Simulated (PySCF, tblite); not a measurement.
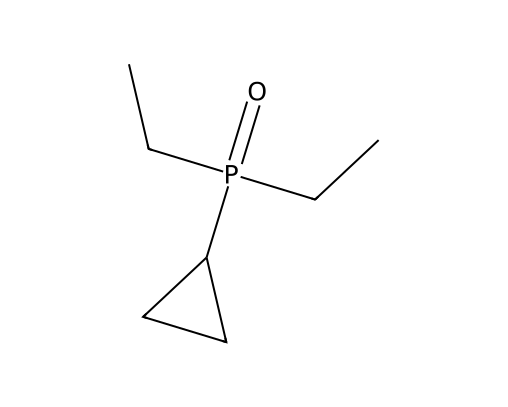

**Write the SMILES.**

CCP(=O)(CC)C1CC1

**What is the molecular formula?**

C7H15OP.

More results for the same structure follow; atom numbers are the same in all pictures, views and colours differ. The geometry was computed by an optimisation with GFN2-xTB. A GFN2-xTB frequency run at this geometry shows a minimum.

**Geometry**

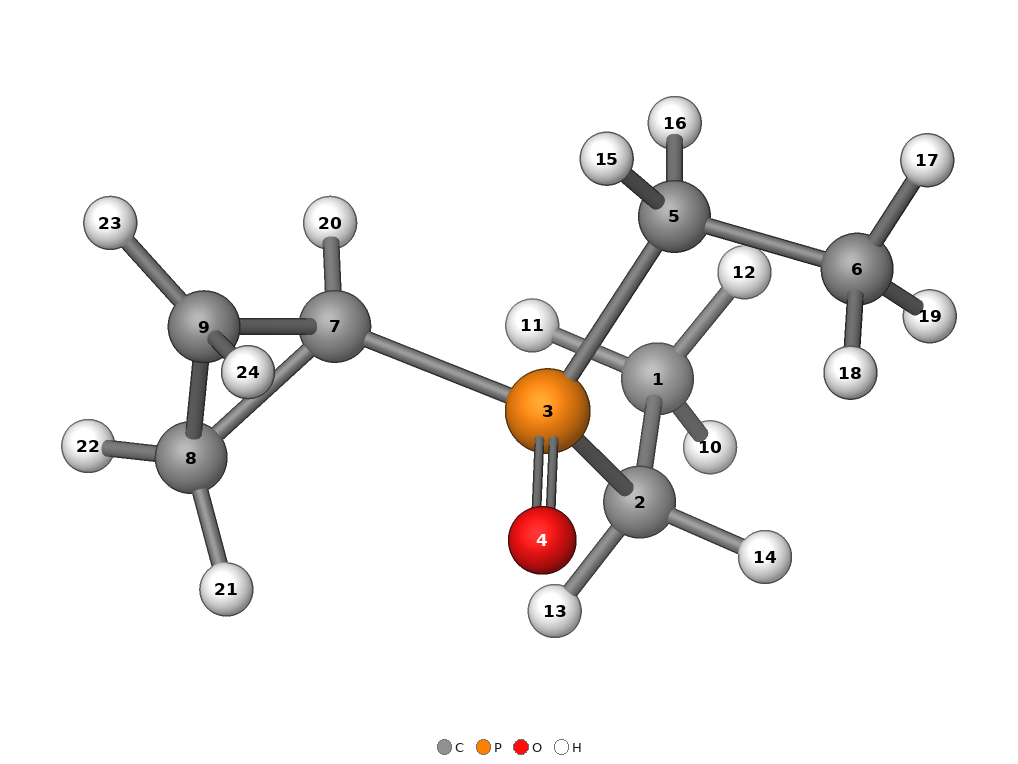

Atoms carry their numbers in the input. A GFN2-xTB frequency run at this geometry shows a minimum.

Estimate the angles C1–C2–P3, C2–C1–H10, C2–C1–H11, C2–P3–O4, P3–C5–H16, P3–C7–C8, P3–C7–H20, C6–C5–H15, C7–C8–H21, C7–C8–H22, C7–C9–H23, C8–C9–H23.

```csv
angle,degrees
C1–C2–P3,116.6
C2–C1–H10,110.0
C2–C1–H11,110.8
C2–P3–O4,111.7
P3–C5–H16,111.1
P3–C7–C8,114.9
P3–C7–H20,117.5
C6–C5–H15,110.3
C7–C8–H21,116.9
C7–C8–H22,118.6
C7–C9–H23,118.5
C8–C9–H23,119.1
```

**NMR shielding**

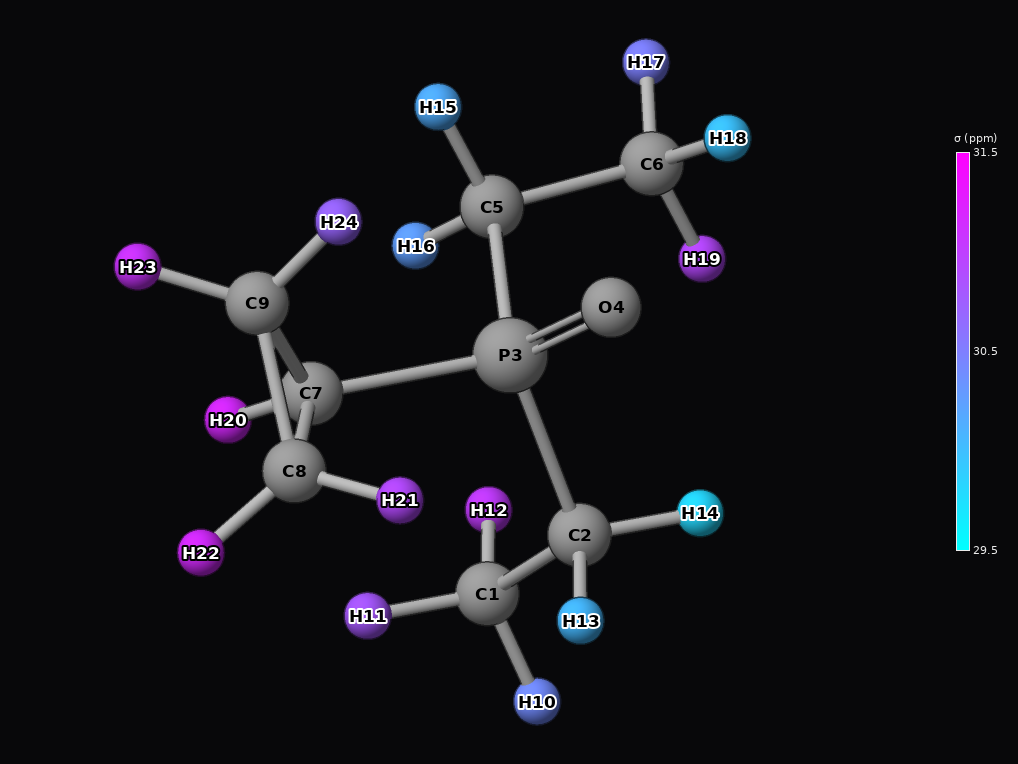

Atoms are coloured by their isotropic NMR shieldings (H only, the others grey). A GFN2-xTB frequency run at this geometry shows a minimum. Level of theory: GIAO PBE0/pcSseg-1 NMR shielding, non-relativistic, gas phase (PySCF 2.14.0).

**Which H atom is the most shielded (lowest chemical shift)?**

H20 (31.18 ppm).

**Which H atom is the least shielded (highest chemical shift)?**

H14 (29.80 ppm).

**How wide is the range of H shifts?**

1.38 ppm.

Give the isotropic NMR shieldings of the H atoms atom by atom.

```json
{"atom": "H10", "σ (ppm)": "30.40"}
{"atom": "H11", "σ (ppm)": "30.81"}
{"atom": "H12", "σ (ppm)": "31.03"}
{"atom": "H13", "σ (ppm)": "30.05"}
{"atom": "H14", "σ (ppm)": "29.80"}
{"atom": "H15", "σ (ppm)": "30.14"}
{"atom": "H16", "σ (ppm)": "30.25"}
{"atom": "H17", "σ (ppm)": "30.49"}
{"atom": "H18", "σ (ppm)": "29.97"}
{"atom": "H19", "σ (ppm)": "30.94"}
{"atom": "H20", "σ (ppm)": "31.18"}
{"atom": "H21", "σ (ppm)": "30.92"}
{"atom": "H22", "σ (ppm)": "31.16"}
{"atom": "H23", "σ (ppm)": "31.09"}
{"atom": "H24", "σ (ppm)": "30.70"}
```

**Ring current**

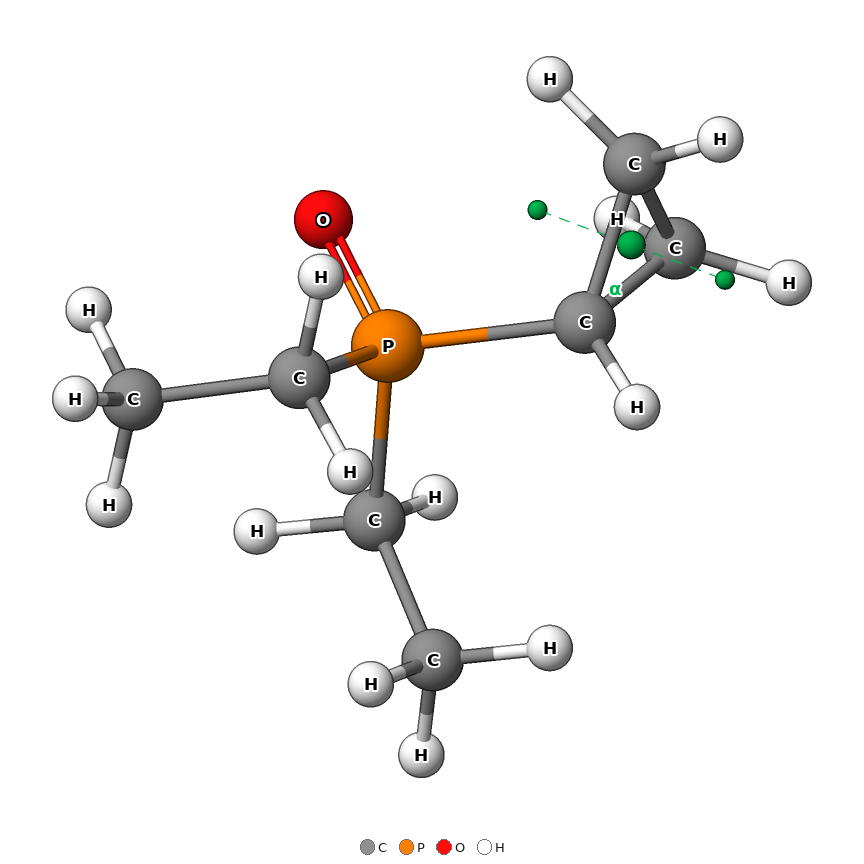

The small points mark where nucleus-independent chemical shifts (NICS) were computed: at the centre of each lettered ring and 1 Å above and below it. A GFN2-xTB frequency run at this geometry shows a minimum. Properties computed with GIAO PBE0/pcSseg-1 NMR shielding, non-relativistic, gas phase (PySCF 2.14.0).

Give NICS(0), NICS(1) and the out-of-plane component NICS(1)zz for each ring (means of the two sides).

| ring | members | NICS(0) | NICS(1) | NICS(1)zz |
| --- | --- | --- | --- | --- |
| α | C3 | −45.7 | −9.1 | −24.5 |

Values in ppm.

**Electronic properties**

A GFN2-xTB frequency run at this geometry shows a minimum. Level of theory: PBE0/pcSseg-1, gas phase (PySCF 2.14.0).

Computed properties:

- dipole moment: 3.84 D
- HOMO energy (Kohn–Sham orbital): −7.32 eV
- LUMO energy (Kohn–Sham orbital): 1.01 eV
- HOMO–LUMO gap: 8.34 eV

The geometry is semi-empirical. Around P such bond lengths and angles can be off by a tenth of an ångström or more and by several degrees, and values that hang on the shape move with them.

Wall time with 24 atoms in the input: PBE0/pcSseg-1 NMR shielding in PySCF, 48 s, on one thread of Arm Neoverse V2. The hosts were shared, so the times are rough.
